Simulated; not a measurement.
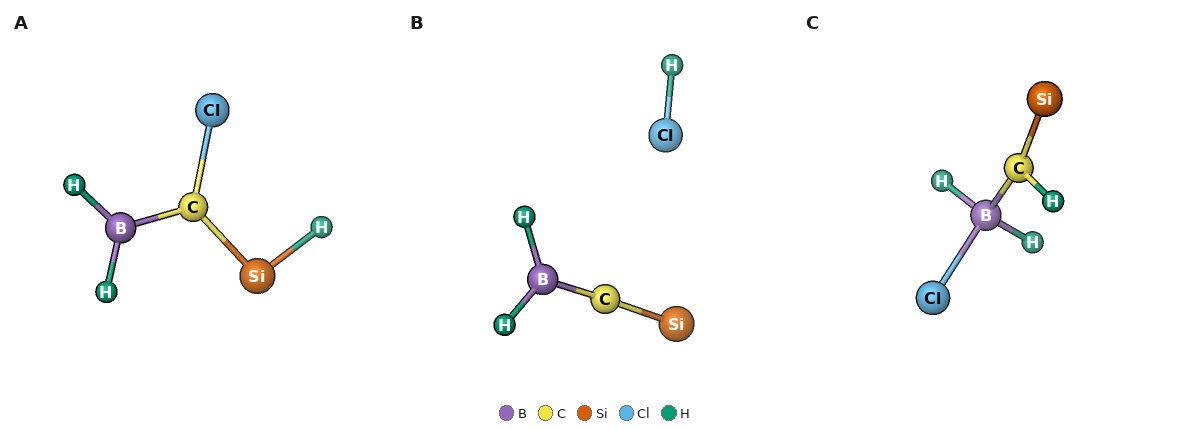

3 stationary structures of one formula. The species has charge −1 and is a spin singlet. Geometries: PBE-D4/def2-SVPD. Electronic energies: PBE-D4/def2-SVPD, without zero-point energy. No frequency run is at hand to confirm each as a minimum. Each is one conformer, not always the lowest.

**Which structure is the most stable?**

C is lowest (C1); A lies 16.9 kcal/mol above it (Cs), B lies 39.3 kcal/mol above it (Cs).

Cost: 3 timed runs behind this (inputs of 7 atoms) took 11 to 43 s of wall time each, on 2 threads of Arm Neoverse V2. The hosts were shared with other jobs. The program was a development build.
